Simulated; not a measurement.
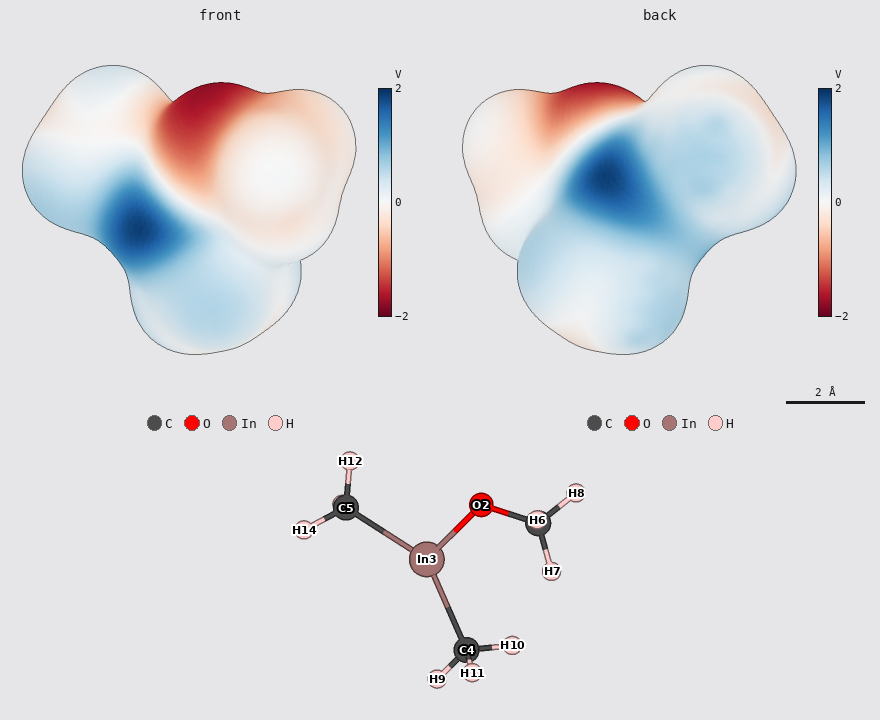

The picture shows: C3H9InO (SMILES C[O][In]([CH3])[CH3]). The electrostatic potential painted on the density surface at 0.001 e/bohr³, seen from the front and from behind; the colour scale runs from red (negative) to blue (positive). The bare structure is drawn below in the same view.

Geometry: PBE0-D4/def2-TZVP; core potentials replace the inner electrons of In.

Theory: RKS PBE0-D4/def2-TZVPP.

```xyz
14

C    -1.7332    0.9390    1.3640
O    -0.6947    0.0101    1.3669
In    0.5029   -0.3619   -0.1972
C    -0.0061    0.8443   -1.8949
C     1.9092   -1.8642    0.3702
H    -1.5742    1.7039    2.1372
H    -1.8544    1.4705    0.4061
H    -2.6932    0.4508    1.5836
H     0.6341    0.6223   -2.7482
H    -1.0460    0.6624   -2.1714
H     0.0982    1.8992   -1.6355
H     1.7004   -2.1611    1.3975
H     1.8286   -2.7345   -0.2826
H     2.9284   -1.4806    0.3043
```

Describe the electrostatic potential map.

Answer. The most negative region (about −1.7 V, or −39 kcal/mol for a unit charge) lies over O2, the most positive (about +1.8 V, or +42 kcal/mol for a unit charge) over In3. O2 is a likely acceptor of a hydrogen bond.

Run time: the PBE0-D4/def2-TZVPP single point behind this (14 atoms in its input) took 1.8 s on 4 threads of AMD EPYC 9R45. Command: `dft run in.yaml --threads 4 --pin off --events-out ev --progress --plain --max-ram 10444MiB`. The host was shared with other jobs. The program was a development build.
